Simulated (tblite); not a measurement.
# C2H4BNS (SMILES C=C1SB1N) at GFN2-xTB

Aim: the energy change on altering one bond length of C2H4BNS at GFN2-xTB, from 2 runs. 

The calculation is run with tblite 0.8.0.

30 further runs of the same task are left out: 30 set aside as unsound or not needed.

### 1 The system as given

The species is C2H4BNS (9 atoms), meant as a singlet with charge 0. As SMILES, `C=C1SB1N`. The shape is that of a GFN2-xTB optimisation.

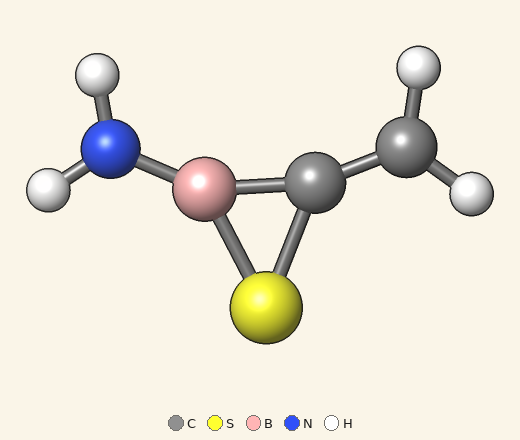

The structure, seen from a chosen angle (carbon grey, sulfur yellow, boron pink, nitrogen blue, hydrogen white).

### 2 Energy and forces at GFN2-xTB

script.py

```python
"""GFN2-xTB energy and gradient"""
import json
import numpy as np
from tblite.interface import Calculator
from tblite.interface import symbols_to_numbers

geometry = """
C      0.856530     0.939330    -1.529040
C      0.546310     0.140670    -0.528160
S      1.386240    -1.271340     0.220420
B     -0.182860    -0.491760     0.604980
N     -1.239040    -0.602270     1.478040
H      1.766960     0.838560    -2.097330
H      0.188490     1.737360    -1.812030
H     -1.288310    -1.303930     2.196530
H     -2.034330     0.013380     1.466610
"""
lines = [l.split() for l in geometry.strip().splitlines()]
symbols = [l[0] for l in lines]
numbers = np.array(symbols_to_numbers(symbols))
positions = np.array([l[1:4] for l in lines], float) / 0.52917721

xtb = Calculator("GFN2-xTB", numbers, positions, charge=0, uhf=0)
xtb.set("accuracy", 0.1)
xtb.add("spin-polarization", 1.0)
wfn = xtb.singlepoint()

print(f"total energy: {wfn.get('energy') * 2625.4996:.8f} kJ/mol")
eps = np.atleast_2d(wfn.get("orbital-energies")) * 27.211386
occ = np.atleast_2d(wfn.get("orbital-occupations"))
filled = occ.sum(axis=0) if eps.shape[0] == 1 else occ[0]
homo = np.nonzero(filled > 0.5)[0].max()
print(f"HOMO {eps[0, homo]:.4f} eV")
if homo + 1 < eps.shape[1]:
    print(f"LUMO {eps[0, homo + 1]:.4f} eV, gap {eps[0, homo + 1] - eps[0, homo]:.4f} eV")
mu = wfn.get("dipole") * 2.541746
print(f"Dipole moment: {np.linalg.norm(mu):.4f} D, components " + " ".join(f"{c:.4f}" for c in mu))
q = wfn.get("charges")
g = wfn.get("gradient")
print("atom     charge      dE/dx        dE/dy        dE/dz   (Eh/bohr)")
for i, s in enumerate(symbols):
    print(f"{s:<2}{i + 1:<3} {q[i]:9.4f} {g[i, 0]:12.7f} {g[i, 1]:12.7f} {g[i, 2]:12.7f}")
print(f"gradient norm {np.linalg.norm(g):.6f} Eh/bohr")
out = {k: np.asarray(wfn.get(k)).tolist() for k in ("energy", "gradient", "charges", "dipole", "orbital-energies", "orbital-occupations")}
out.update(symbols=symbols, positions=(positions * 0.529177210903).tolist())
json.dump(out, open("results.json", "w"))
```

The run is started by

```bash
python script.py
```

The program printed:

```text
------------------------------------------------------------
  cycle        total energy    energy error   density error
------------------------------------------------------------
      1     -13.55951014512  -1.3754259E+01   1.9500644E-01
      2     -13.64817487544  -8.8664730E-02   1.2366400E-01
      3     -13.62398716586   2.4187710E-02   6.5070185E-02
      4     -13.69015539947  -6.6168234E-02   2.3436679E-02
      5     -13.69780252487  -7.6471254E-03   9.9840301E-03
      6     -13.69775352430   4.9000567E-05   6.9438323E-03
      7     -13.69842616743  -6.7264313E-04   1.0244559E-03
      8     -13.69842741629  -1.2488622E-06   3.7929330E-04
      9     -13.69842766960  -2.5331047E-07   1.3138302E-04
     10     -13.69842769979  -3.0185594E-08   4.8698878E-05
     11     -13.69842770365  -3.8618673E-09   2.1622316E-05
     12     -13.69842770207   1.5818671E-09   1.9353381E-05
     13     -13.69842770978  -7.7109696E-09   4.8388996E-06
     14     -13.69842771006  -2.8169644E-10   2.3501403E-06
     15     -13.69842771018  -1.1933565E-10   4.2977314E-07
------------------------------------------------------------

 total:                                   0.032 sec
total energy: -35965.21647371 kJ/mol
HOMO -9.6832 eV
LUMO -6.4017 eV, gap 3.2815 eV
Dipole moment: 3.9791 D, components -3.5086 1.0004 1.5880
atom     charge      dE/dx        dE/dy        dE/dz   (Eh/bohr)
C 1     -0.1035   -0.0000973    0.0000404   -0.0000480
C 2     -0.0356    0.0001289    0.0000659    0.0003314
S 3     -0.2671    0.0000493   -0.0000191    0.0000324
B 4      0.2969   -0.0001315   -0.0000522   -0.0002514
N 5     -0.3188    0.0001045   -0.0005185    0.0002390
H 6      0.0433    0.0000656   -0.0000762   -0.0001204
H 7      0.0360    0.0000071    0.0000267    0.0000230
H 8      0.1778    0.0001350    0.0003636   -0.0002910
H 9      0.1710   -0.0002617    0.0001694    0.0000849
gradient norm 0.000966 Eh/bohr
```

It took 0.65 s on 1 thread of Intel Xeon at 2.50GHz (Skylake/Cascade Lake), shared host; peak memory 0.066 GiB.

### 3 The distorted shape, same level

geom.xyz

```xyz
9
start geometry
C      0.949602     1.178944    -1.829324
C      0.546310     0.140670    -0.528160
S      1.386240    -1.271340     0.220420
B     -0.182860    -0.491760     0.604980
N     -1.239040    -0.602270     1.478040
H      1.860032     1.078174    -2.397614
H      0.281562     1.976974    -2.112314
H     -1.288310    -1.303930     2.196530
H     -2.034330     0.013380     1.466610
```

run.py

```python
import json
import numpy as np
from tblite.interface import Calculator
from tblite.interface import symbols_to_numbers

symbols = list(map(str, np.loadtxt("geom.xyz", skiprows=2, usecols=0, dtype=str, ndmin=1)))
numbers = np.array(symbols_to_numbers(symbols))
positions = np.loadtxt("geom.xyz", skiprows=2, usecols=(1, 2, 3), ndmin=2) / 0.52917721

tb = Calculator("GFN2-xTB", numbers, positions, charge=0, uhf=0)
tb.set("verbosity", 0)
tb.set("accuracy", 0.1)
tb.add("spin-polarization", 1.0)
result = tb.singlepoint()

print(f"total energy: {result.get('energy'):.8f} Eh")
eps = np.atleast_2d(result.get("orbital-energies")) * 27.211386
occ = np.atleast_2d(result.get("orbital-occupations"))
filled = occ.sum(axis=0) if eps.shape[0] == 1 else occ[0]
homo = np.nonzero(filled > 0.5)[0].max()
print("  MO   occupation   energy/eV")
for i in range(max(0, homo - 4), min(eps.shape[1], homo + 5)):
    print(f"{i + 1:4d} {filled[i]:10.4f} {eps[0, i]:12.4f}")
mu = result.get("dipole") * 2.541746
print(f"|mu|: {np.linalg.norm(mu):.4f} D, components " + " ".join(f"{c:.4f}" for c in mu))
q = result.get("charges")
g = result.get("gradient")
print("atom     charge      dE/dx        dE/dy        dE/dz   (Eh/bohr)")
for i, s in enumerate(symbols):
    print(f"{s:<2}{i + 1:<3} {q[i]:9.4f} {g[i, 0]:12.7f} {g[i, 1]:12.7f} {g[i, 2]:12.7f}")
print(f"gradient norm {np.linalg.norm(g):.6f} Eh/bohr")
out = {k: np.asarray(result.get(k)).tolist() for k in ("energy", "gradient", "charges", "dipole", "orbital-energies", "orbital-occupations")}
out.update(symbols=symbols, positions=(positions * 0.529177210903).tolist())
json.dump(out, open("results.json", "w"))
```

The run is started by

```bash
python run.py
```

The program printed:

```text
total energy: -13.60709020 Eh
  MO   occupation   energy/eV
   9     1.0000     -12.4096
  10     1.0000     -11.2591
  11     1.0000     -10.9870
  12     1.0000     -10.7261
  13     1.0000      -9.1529
  14     0.0000      -7.4320
  15     0.0000      -5.1816
  16     0.0000      -4.1066
  17     0.0000      -2.4537
|mu|: 3.8800 D, components -3.3061 0.4387 1.9830
atom     charge      dE/dx        dE/dy        dE/dz   (Eh/bohr)
C 1     -0.1181    0.0335538    0.0871208   -0.1088333
C 2     -0.0721   -0.0371680   -0.0818064    0.1068031
S 3     -0.2184   -0.0027186   -0.0092781    0.0109300
B 4      0.3030    0.0006025   -0.0121316    0.0109806
N 5     -0.3209    0.0007886   -0.0007065   -0.0000633
H 6      0.0428    0.0034147    0.0078962   -0.0102632
H 7      0.0346    0.0019721    0.0084166   -0.0096053
H 8      0.1776    0.0000552    0.0002468   -0.0001436
H 9      0.1716   -0.0005004    0.0002423    0.0001950
gradient norm 0.202164 Eh/bohr
```

Run time: 1 s. Hardware: 1 thread of Intel Xeon at 2.50GHz (Skylake/Cascade Lake), shared host; peak memory 0.066 GiB.

### 4 Summary of results

Level: GFN2-xTB.

| quantity | value |
| --- | --- |
| first shape: total energy | -13.69843 Eh |
| first shape: dipole moment | 3.98 D |
| first shape: HOMO energy | -9.68 eV |
| first shape: LUMO energy | -6.40 eV |
| first shape: HOMO–LUMO gap | 3.28 eV |
| first shape: largest force on an atom | 0.030 eV/Å |
| distorted shape: total energy | -13.60709 Eh |
| distorted shape: dipole moment | 3.88 D |
| distorted shape: HOMO energy | -9.15 eV |
| distorted shape: LUMO energy | -7.43 eV |
| distorted shape: HOMO–LUMO gap | 1.72 eV |
| distorted shape: largest force on an atom | 7.373 eV/Å |
| energy change with the C1–C2 bond stretched from 1.318 to 1.713 Å | 2.485 eV |

In words: With the C1–C2 bond stretched from 1.318 to 1.713 Å the energy rises by 2.49 eV (57 kcal/mol). Mulliken charges (distorted shape) run from -0.32 on N5 to +0.30 on B4.
